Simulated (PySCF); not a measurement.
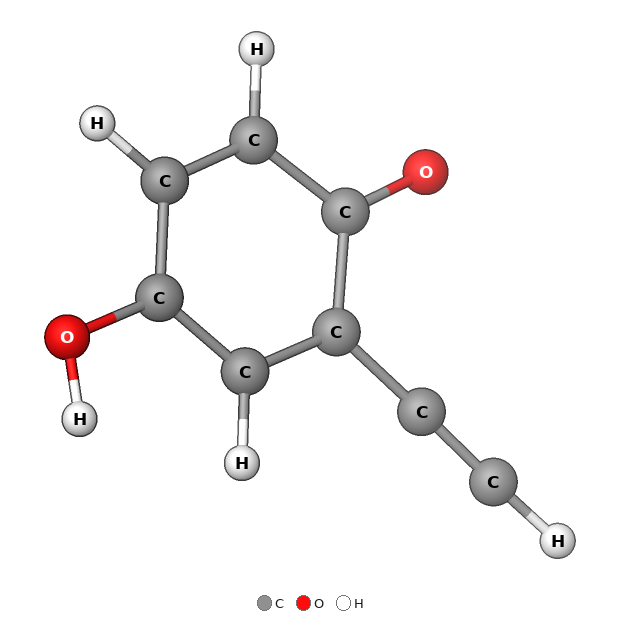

Charge −1, singlet. The geometry was computed by an optimisation with GFN2-xTB. No frequency run is at hand to confirm it as a minimum. Method: CAM-B3LYP/def2-SVPD, gas phase (PySCF 2.14.0).

What does the calculation give?

The species is C₈H₅O₂⁻ (`C#Cc1cc(O)ccc1[O-]`).
- HOMO energy (Kohn–Sham orbital): −1.75 eV
- mean static polarisability: 116.8 bohr³

Run time: the TDDFT CAM-B3LYP/def2-SVPD run behind this (15 atoms in its input) took 70 s of wall time on one thread of Arm Neoverse V1, with a peak memory of 1.2 GiB. The host was shared, so the time is rough.
